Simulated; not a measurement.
# TiH₂NF₃: a reaction over two bond lengths

A grid of calculations on F3H2NTi, to see where the energy is lowest and how it rises around there.

Computed with an electronic-structure code. Level: RKS PBE0-D4/def2-SVP.

## (1) Reference: TiH2NF3 by itself

input.yaml

```yaml
crystal:
  periodic: [false, false, false]
  atoms:
    - { symbol: Ti, position_ang: [-0.281095, 0.668807, 0.346663] }
    - { symbol: F, position_ang: [-0.956873, -0.211327, -1.770433] }
    - { symbol: "N", position_ang: [0.613865, -0.779669, 0.051027] }
    - { symbol: H, position_ang: [-0.12005, -0.739415, -1.068924] }
    - { symbol: F, position_ang: [0.765995, 2.07814, 0.479341] }
    - { symbol: F, position_ang: [-1.290982, 0.541631, 1.783257] }
    - { symbol: H, position_ang: [1.269141, -1.558167, 0.179068] }
basis:
  gaussian: { orbitals: def2-SVP }
hamiltonian:
  xc: pbe0
  dispersion: d4
output:
  forces: true
relax:
  f_tol: 0.02
  max_steps: 120
  constraints: [{ distance: [1, 3] }, { distance: [0, 1] }, { distance: [2, 3] }]
  escape_saddle: false
```

On the command line:

```bash
$ dft run input.yaml --threads 1 --pin off --max-ram 2560MiB --backend cpu --events-out ev --progress --plain --runs-dir out
```

Log, cut to the lines that bear on the results:

```text
Warning: RAYON_NUM_THREADS=1 ignored (pool sized by the plan → 1); use --threads N
[...]
Functional definition: PBE0
[...]
1091 factors; integrals over basis functions are off by at most 3.2e-4 eV
[...]
mean field -32766.92141571 eV, -1204.1621518102 hartree, gradient 6.2e-5 eV, S^2 0.000000; 0 other end points of the search recorded, 0 dependent functions left out
[...]
reference -32766.92149694 eV, -1204.1621547953 hartree; 29, 29 occupied and 68, 68 virtual orbitals, 1091 factors
relax step   1: F+E_penalty+E_count = -32767.02457599 eV  Δ(F+E_penalty+E_count) = +0.000e0 eV  max|allowed force component| = 5.322e-1 eV/Å  Δτ_max = 0.0000 Å  (32 SCF iters, accepted)
[...]
relax step   4: F+E_penalty+E_count = -32767.04760983 eV  Δ(F+E_penalty+E_count) = -9.452e-5 eV  max|allowed force component| = 2.738e-2 eV/Å  Δτ_max = 0.0036 Å  (29 SCF iters, accepted)
[...]
relax step   5: F+E_penalty+E_count = -32767.04790366 eV  Δ(F+E_penalty+E_count) = -2.938e-4 eV  max|allowed force component| = 1.303e-2 eV/Å  Δτ_max = 0.0102 Å  (30 SCF iters, accepted)
  distance F 1 - H 3 held at 1.212957 Å   reaction = +6.9796e-1 eV/Å
  distance Ti 0 - F 1 held at 2.390273 Å   reaction = +1.7796e0 eV/Å
  distance N 2 - H 3 held at 1.339605 Å   reaction = +3.0792e-1 eV/Å
1091 factors; integrals over basis functions are off by at most 2.9e-4 eV
[...]
mean field -32766.94390443 eV, -1204.1629782556 hartree, gradient 9.0e-6 eV, S^2 0.000000; 1 other end points of the search recorded, 0 dependent functions left out
[...]
reference -32766.94398605 eV, -1204.1629812548 hartree; 29, 29 occupied and 68, 68 virtual orbitals, 1091 factors
Total energy: -32767.04798528 eV, -1204.1668031560 hartree
Atom 0 at    -0.271373     0.659508     0.350531 Å, force    -0.519323    -0.640586    -1.583789 eV/Å
Atom 1 at    -0.961860    -0.204042    -1.768647 Å, force     0.995662     0.330440     1.970838 eV/Å
Atom 2 at     0.604966    -0.771448     0.047527 Å, force    -0.159992    -0.006235    -0.261282 eV/Å
Atom 3 at    -0.123723    -0.741867    -1.076162 Å, force    -0.317607     0.308688    -0.135981 eV/Å
Atom 4 at     0.766368     2.057237     0.476201 Å, force     0.004071     0.001126     0.002424 eV/Å
Atom 5 at    -1.278471     0.531475     1.770197 Å, force     0.000320    -0.001387     0.004536 eV/Å
Atom 6 at     1.264094    -1.530863     0.200353 Å, force    -0.003130     0.007954     0.003253 eV/Å
Dipole moment:     0.138129    -0.133954     0.065727 e Å
```

It took 32 s on 1 thread of Arm Neoverse V2, shared host; peak memory 0.22 GiB.

Step by step:

```
step  energy from step 1 (eV)  largest force component (eV/Å)
   1                   0.0000                          0.5322
   2                  -0.0209                          0.1452
   3                  -0.0229                          0.0269
   4                  -0.0230                          0.0274
   5                  -0.0233                          0.0130
```

Bond lengths before and after, largest changes first:

```
  bond  before (Å)  after (Å)  change (Å)
Ti1–N3       1.728      1.705      -0.023
Ti1–F5       1.761      1.745      -0.015
Ti1–F6       1.761      1.745      -0.015
 N3–H7       1.026      1.017      -0.008
Ti1–H4       2.003      2.005      +0.002
```

## (2) Setting up the map

First coordinate, distance F2–H4 (bond that forms): 7 values from 0.819 to 2.619 Å. Second coordinate, distance N3–H4 (bond that breaks): 7 values from 0.918 to 2.418 Å.

Relaxed at each point: all other coordinates. Energies count from a guessed transition structure relaxed with its forming and breaking bonds held. Points are written as (first, second).

Of the runs on the grid, 3 are shown in the steps below; the others differ only in the two coordinates.

## (3) Point (2.619 Å, 1.078 Å)

input.yaml

```yaml
crystal:
  periodic: [false, false, false]
  atoms:
    - { symbol: Ti, position_ang: [-0.3637, 0.577255, 0.105167] }
    - { symbol: F, position_ang: [-1.339174, 0.668928, -1.333175] }
    - { symbol: "N", position_ang: [0.666697, -0.915064, -0.023761] }
    - { symbol: H, position_ang: [0.350809, -1.300382, -0.979705] }
    - { symbol: F, position_ang: [0.642319, 1.987851, 0.317547] }
    - { symbol: F, position_ang: [-1.327097, 0.520726, 1.559688] }
    - { symbol: H, position_ang: [1.370145, -1.539316, 0.354238] }
basis:
  gaussian: { orbitals: def2-SVP }
hamiltonian:
  xc: pbe0
  dispersion: d4
output:
  forces: true
relax:
  f_tol: 0.02
  max_steps: 50
  escape_saddle: false
  constraints: [{ distance: [1, 3] }, { distance: [2, 3] }]
scf:
  lower_state_search: "off"
```

On the command line:

```bash
$ dft run input.yaml --threads 1 --pin off --max-ram 2560MiB --backend cpu --events-out ev --progress --plain --runs-dir out
```

Log, cut to the lines that bear on the results:

```text
Warning: RAYON_NUM_THREADS=1 ignored (pool sized by the plan → 1); use --threads N
[...]
Functional definition: PBE0
[...]
1083 factors; integrals over basis functions are off by at most 3.1e-4 eV
[...]
mean field -32769.53931217 eV, -1204.2583577307 hartree, gradient 4.3e-6 eV, S^2 0.000000; 0 other end points of the search recorded, 0 dependent functions left out
[...]
reference -32769.53939291 eV, -1204.2583606979 hartree; 29, 29 occupied and 68, 68 virtual orbitals, 1083 factors
relax step   1: F+E_penalty+E_count = -32769.64496715 eV  Δ(F+E_penalty+E_count) = +0.000e0 eV  max|allowed force component| = 7.508e-1 eV/Å  Δτ_max = 0.0000 Å  (17 SCF iters, accepted)
[...]
relax step   4: F+E_penalty+E_count = -32769.72731485 eV  Δ(F+E_penalty+E_count) = -1.157e-2 eV  max|allowed force component| = 2.150e-1 eV/Å  Δτ_max = 0.0247 Å  (24 SCF iters, accepted)
[...]
  distance F 1 - H 3 held at 2.619001 Å   reaction = -2.4415e-1 eV/Å
  distance N 2 - H 3 held at 1.078000 Å   reaction = +2.2003e0 eV/Å
Total energy: -32769.72924647 eV, -1204.2653376876 hartree
Atom 0 at    -0.362882     0.611330     0.146713 Å, force     0.002621     0.005545     0.010686 eV/Å
Atom 1 at    -1.294347     0.621303    -1.318350 Å, force    -0.149631     0.189240    -0.013713 eV/Å
Atom 2 at     0.613793    -0.914081    -0.106473 Å, force    -0.503148    -0.954878    -1.925625 eV/Å
Atom 3 at     0.369987    -1.382478    -1.046286 Å, force     0.652582     0.764567     1.937767 eV/Å
Atom 4 at     0.682112     1.997500     0.324958 Å, force    -0.006319    -0.015583    -0.004941 eV/Å
Atom 5 at    -1.330629     0.498096     1.594433 Å, force     0.008844    -0.004283    -0.014506 eV/Å
Atom 6 at     1.321965    -1.431673     0.405003 Å, force    -0.004949     0.015391     0.010333 eV/Å
Dipole moment:     0.277215    -0.487865    -0.136704 e Å
Checks for a lower state left out: stability, starts, cluster_reference, orbital_swaps, neighbouring_geometries, increment
```

Run time: 20 s. Hardware: 1 thread of Arm Neoverse V2, shared host; peak memory 0.19 GiB.

Energy on the map's scale: −259 kJ/mol.

## (4) Point (1.903 Å, 2.418 Å)

input.yaml

```yaml
crystal:
  periodic: [false, false, false]
  atoms:
    - { symbol: Ti, position_ang: [-0.243868, 0.44884, 0.14346] }
    - { symbol: F, position_ang: [-1.269215, 0.57512, -1.333375] }
    - { symbol: "N", position_ang: [0.96822, -0.816854, 0.570337] }
    - { symbol: H, position_ang: [-0.219227, -1.000013, -1.52803] }
    - { symbol: F, position_ang: [0.610424, 1.962252, 0.246622] }
    - { symbol: F, position_ang: [-1.352751, 0.499867, 1.484601] }
    - { symbol: H, position_ang: [1.506415, -1.669212, 0.416387] }
basis:
  gaussian: { orbitals: def2-SVP }
hamiltonian:
  xc: pbe0
  dispersion: d4
output:
  forces: true
relax:
  f_tol: 0.02
  max_steps: 50
  escape_saddle: false
  constraints: [{ distance: [1, 3] }, { distance: [2, 3] }]
scf:
  lower_state_search: "off"
```

On the command line:

```bash
$ dft run input.yaml --threads 1 --pin off --max-ram 2560MiB --backend cpu --events-out ev --progress --plain --runs-dir out
```

Log, cut to the lines that bear on the results:

```text
Warning: RAYON_NUM_THREADS=1 ignored (pool sized by the plan → 1); use --threads N
[...]
Functional definition: PBE0
[...]
1086 factors; integrals over basis functions are off by at most 3.1e-4 eV
[...]
mean field -32764.04921634 eV, -1204.0566004302 hartree, gradient 8.5e-6 eV, S^2 0.000000; 0 other end points of the search recorded, 0 dependent functions left out
[...]
reference -32764.04929728 eV, -1204.0566034048 hartree; 29, 29 occupied and 68, 68 virtual orbitals, 1086 factors
relax step   1: F+E_penalty+E_count = -32764.16520215 eV  Δ(F+E_penalty+E_count) = +0.000e0 eV  max|allowed force component| = 1.224e0 eV/Å  Δτ_max = 0.0000 Å  (20 SCF iters, accepted)
[...]
relax step   6: F+E_penalty+E_count = -32764.27116413 eV  Δ(F+E_penalty+E_count) = -5.850e-3 eV  max|allowed force component| = 2.536e-2 eV/Å  Δτ_max = 0.0514 Å  (26 SCF iters, accepted)
[...]
  distance F 1 - H 3 held at 1.903000 Å   reaction = +6.1961e-1 eV/Å
  distance N 2 - H 3 held at 2.418000 Å   reaction = +2.3994e0 eV/Å
Total energy: -32764.27135152 eV, -1204.0647637476 hartree
Atom 0 at    -0.246982     0.482573     0.177942 Å, force     0.005063    -0.006255     0.001243 eV/Å
Atom 1 at    -1.260856     0.570187    -1.327239 Å, force     0.322764    -0.518658    -0.099581 eV/Å
Atom 2 at     0.936169    -0.843243     0.487751 Å, force    -1.180668    -0.179710    -2.081102 eV/Å
Atom 3 at    -0.255862    -1.021135    -1.608470 Å, force     0.855128     0.695151     2.171883 eV/Å
Atom 4 at     0.638335     1.979350     0.246167 Å, force     0.001925     0.007921     0.001678 eV/Å
Atom 5 at    -1.367152     0.485227     1.509867 Å, force    -0.005105     0.002786     0.005844 eV/Å
Atom 6 at     1.556345    -1.652958     0.513984 Å, force     0.000894    -0.001235     0.000035 eV/Å
Dipole moment:     0.297450    -0.661625    -0.309858 e Å
Checks for a lower state left out: stability, starts, cluster_reference, orbital_swaps, neighbouring_geometries, increment
```

It took 28 s on 1 thread of Arm Neoverse V2, shared host; peak memory 0.19 GiB.

Step by step: (the energy doesn't fall at every step)

```
step  energy from step 1 (eV)  largest force component (eV/Å)
   1                   0.0000                          1.2238
   2                  -0.0764                          0.2581
   3                  -0.0937                          0.2141
   4                  -0.0829                          1.1303
   5                  -0.1001                          0.1111
   6                  -0.1060                          0.0254
   7                  -0.1061                          0.0080
```

Bond lengths before and after, largest changes first:

```
  bond  before (Å)  after (Å)  change (Å)
Ti1–H4       2.212      2.335      +0.123
Ti1–F2       1.802      1.817      +0.015
Ti1–F5       1.741      1.740      -0.001
Ti1–F6       1.741      1.740      -0.001
 N3–H7       1.020      1.020      +0.001
Ti1–N3       1.804      1.804      +0.000
```

Energy on the map's scale: 268 kJ/mol.

## (5) The run at (1.903 Å, 1.549 Å)

input.yaml

```yaml
crystal:
  periodic: [false, false, false]
  atoms:
    - { symbol: Ti, position_ang: [-0.310973, 0.565561, 0.174956] }
    - { symbol: F, position_ang: [-1.168623, 0.417352, -1.359915] }
    - { symbol: "N", position_ang: [0.774864, -0.86388, 0.208238] }
    - { symbol: H, position_ang: [0.045379, -1.032683, -1.14777] }
    - { symbol: F, position_ang: [0.627487, 2.030758, 0.301591] }
    - { symbol: F, position_ang: [-1.369792, 0.542892, 1.561295] }
    - { symbol: H, position_ang: [1.401657, -1.660001, 0.261605] }
basis:
  gaussian: { orbitals: def2-SVP }
hamiltonian:
  xc: pbe0
  dispersion: d4
output:
  forces: true
relax:
  f_tol: 0.02
  max_steps: 50
  escape_saddle: false
  constraints: [{ distance: [1, 3] }, { distance: [2, 3] }]
scf:
  lower_state_search: "off"
```

On the command line:

```bash
$ dft run input.yaml --threads 1 --pin off --max-ram 2560MiB --backend cpu --events-out ev --progress --plain --runs-dir out
```

Log, cut to the lines that bear on the results:

```text
Warning: RAYON_NUM_THREADS=1 ignored (pool sized by the plan → 1); use --threads N
[...]
Functional definition: PBE0
[...]
1088 factors; integrals over basis functions are off by at most 3.0e-4 eV
[...]
mean field -32767.13733419 eV, -1204.1700866680 hartree, gradient 8.4e-6 eV, S^2 0.000000; 0 other end points of the search recorded, 0 dependent functions left out
[...]
reference -32767.13741435 eV, -1204.1700896138 hartree; 29, 29 occupied and 68, 68 virtual orbitals, 1088 factors
relax step   1: F+E_penalty+E_count = -32767.25059704 eV  Δ(F+E_penalty+E_count) = +0.000e0 eV  max|allowed force component| = 5.273e-1 eV/Å  Δτ_max = 0.0000 Å  (17 SCF iters, accepted)
[...]
relax step   3: F+E_penalty+E_count = -32767.26119864 eV  Δ(F+E_penalty+E_count) = -2.178e-3 eV  max|allowed force component| = 4.548e-2 eV/Å  Δτ_max = 0.0149 Å  (24 SCF iters, accepted)
[...]
  distance F 1 - H 3 held at 1.903000 Å   reaction = -3.5047e-1 eV/Å
  distance N 2 - H 3 held at 1.549000 Å   reaction = +4.6393e0 eV/Å
Total energy: -32767.26146881 eV, -1204.1746485312 hartree
Atom 0 at    -0.294618     0.558738     0.192830 Å, force    -0.000133    -0.000842    -0.001195 eV/Å
Atom 1 at    -1.173855     0.435481    -1.346800 Å, force    -0.215146     0.263198    -0.030247 eV/Å
Atom 2 at     0.780663    -0.876961     0.201976 Å, force    -2.241317    -0.418547    -4.048049 eV/Å
Atom 3 at     0.035653    -1.020260    -1.148515 Å, force     2.456954     0.150306     4.073102 eV/Å
Atom 4 at     0.625841     2.036143     0.277365 Å, force     0.003696     0.002930     0.002188 eV/Å
Atom 5 at    -1.389511     0.534815     1.548469 Å, force    -0.000910    -0.000501     0.005092 eV/Å
Atom 6 at     1.415826    -1.667956     0.274677 Å, force    -0.003143     0.003457    -0.000891 eV/Å
Dipole moment:     0.285576    -0.561492    -0.210446 e Å
Checks for a lower state left out: stability, starts, cluster_reference, orbital_swaps, neighbouring_geometries, increment
```

Run time: 16 s. Hardware: 1 thread of Arm Neoverse V2, shared host; peak memory 0.19 GiB.

The steps of the relaxation:

```
step  energy from step 1 (eV)  largest force component (eV/Å)
   1                   0.0000                          0.5273
   2                  -0.0084                          0.2759
   3                  -0.0106                          0.0455
   4                  -0.0108                          0.0108
```

Bond lengths before and after, largest changes first:

```
  bond  before (Å)  after (Å)  change (Å)
Ti1–F2       1.764      1.777      +0.013
Ti1–H4       2.105      2.098      -0.007
 N3–H7       1.015      1.017      +0.002
Ti1–F5       1.745      1.743      -0.002
Ti1–F6       1.745      1.743      -0.002
Ti1–N3       1.795      1.794      -0.002
```

That is −21 kJ/mol from the zero.

## (6) The map

49 points were computed. Energies in kJ/mol, from a guessed transition structure relaxed with its forming and breaking bonds held:

```csv
"distance N3–H4 (bond that breaks) (Å) ↓, distance F2–H4 (bond that forms) (Å) →",0.819,1.011,1.275,1.576,1.903,2.252,2.619
2.418,35,−6,112,225,268,271,270
2.112,37,−15,78,160,188,190,187
1.822,47,−26,31,81,92,91,87
1.549,77,−31,−22,−12,−21,−30,−35
1.298,156,−10,−69,−106,−137,−158,−168
1.078,334,74,−76,−164,−216,−244,−259
0.918,616,245,5,−123,−188,−222,−238
```

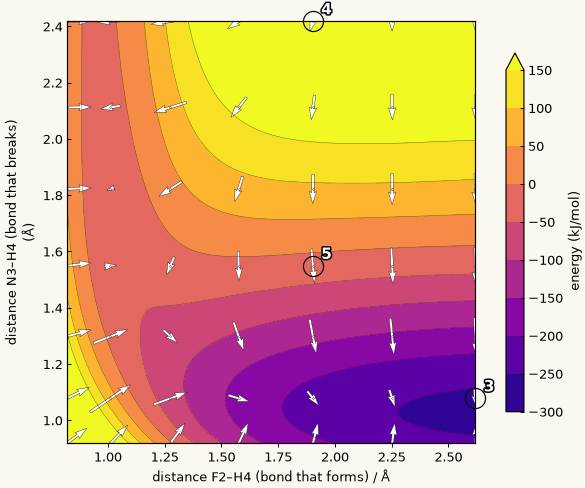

The map; numbers mark the steps of this session that print a point's run. In the figure: filled contours, dots at the grid points, arrows along the force (downhill), longer where it is stronger, one colour for all values above the top of the scale.

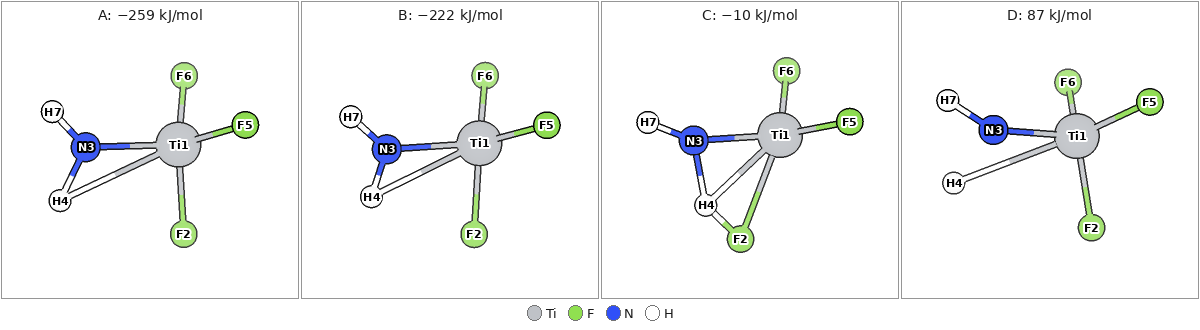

Structures on the grid, at one scale: A at (2.619 Å, 1.078 Å); B at (2.252 Å, 0.918 Å); C at (1.011 Å, 1.298 Å); D at (2.619 Å, 1.822 Å).

The dipole moment (D) at each point:

| distance N3–H4 (bond that breaks) (Å) ↓, distance F2–H4 (bond that forms) (Å) → | 0.819 | 1.011 | 1.275 | 1.576 | 1.903 | 2.252 | 2.619 |
| --- | --- | --- | --- | --- | --- | --- | --- |
| 2.418 | 3.99 | 4.22 | 4.26 | 3.91 | 3.79 | 3.25 | 2.69 |
| 2.112 | 3.35 | 3.48 | 3.48 | 3.50 | 3.62 | 3.29 | 2.75 |
| 1.822 | 2.68 | 2.73 | 2.86 | 3.17 | 3.44 | 3.59 | 2.97 |
| 1.549 | 1.96 | 2.02 | 2.34 | 2.84 | 3.19 | 3.37 | 3.39 |
| 1.298 | 1.26 | 1.30 | 1.84 | 2.41 | 2.79 | 2.97 | 3.09 |
| 1.078 | 0.83 | 0.54 | 1.28 | 1.88 | 2.29 | 2.55 | 2.77 |
| 0.918 | 1.03 | 0.09 | 0.97 | 1.57 | 1.96 | 2.27 | 2.52 |

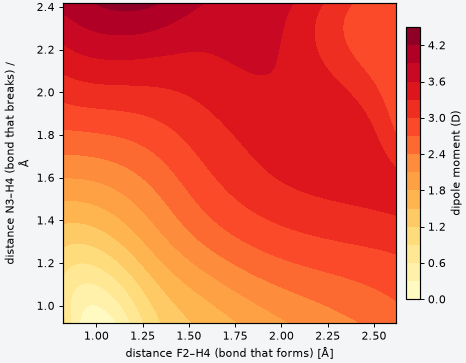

The dipole moment over the grid. Drawn: filled contours. Between grid points the surface is interpolated.

## (7) Outcome

| quantity | value |
| --- | --- |
| lowest point | (2.619 Å, 1.078 Å), −259 kJ/mol |
| highest computed point | (0.819 Å, 0.918 Å), 874 kJ/mol above the lowest |
| dipole moment (D) | 0.09 at (1.011 Å, 0.918 Å) to 4.26 at (1.275 Å, 2.418 Å); 2.77 at the lowest point |
| time for the whole task | 23 min on 1 thread, shared host |

What this shows: The lowest computed point is at (2.619 Å, 1.078 Å), −259 kJ/mol from a guessed transition structure relaxed with its forming and breaking bonds held. It lies at the edge of the scanned range, so the true minimum may lie outside. The highest computed point, (0.819 Å, 0.918 Å), lies 874 kJ/mol above the lowest. The reference is spin-restricted, so regions with a bond pulled apart lie too high.
